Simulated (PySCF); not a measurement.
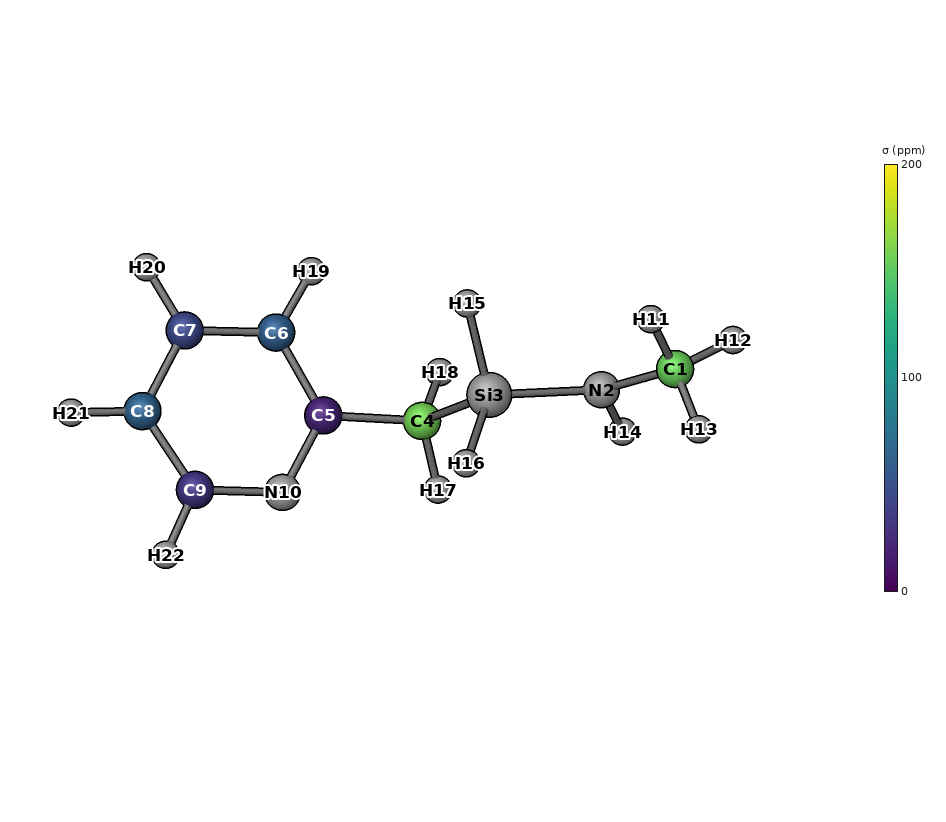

Atoms are coloured by their isotropic NMR shieldings (C only, the others grey). The computed structure is the end point of a GFN2-xTB optimisation. No frequency run is at hand to confirm it as a minimum. Method: GIAO PBE0/pcSseg-1 NMR shielding, non-relativistic, gas phase (PySCF 2.14.0).

List the isotropic NMR shieldings of the C atoms.

| atom | σ (ppm) |
| --- | --- |
| C1 | 154.2 |
| C4 | 157.2 |
| C5 | 21.5 |
| C6 | 60.2 |
| C7 | 45.1 |
| C8 | 63.2 |
| C9 | 31.7 |

The geometry is semi-empirical. Around Si such bond lengths and angles can be off by a tenth of an ångström or more and by several degrees, and values that hang on the shape move with them.

Time and hardware: the PBE0/pcSseg-1 NMR shielding run behind this (22 atoms in its input) took 2.1 min on one thread of Arm Neoverse N1, with a peak memory of 1.1 GiB. The host was shared, so the time is rough.
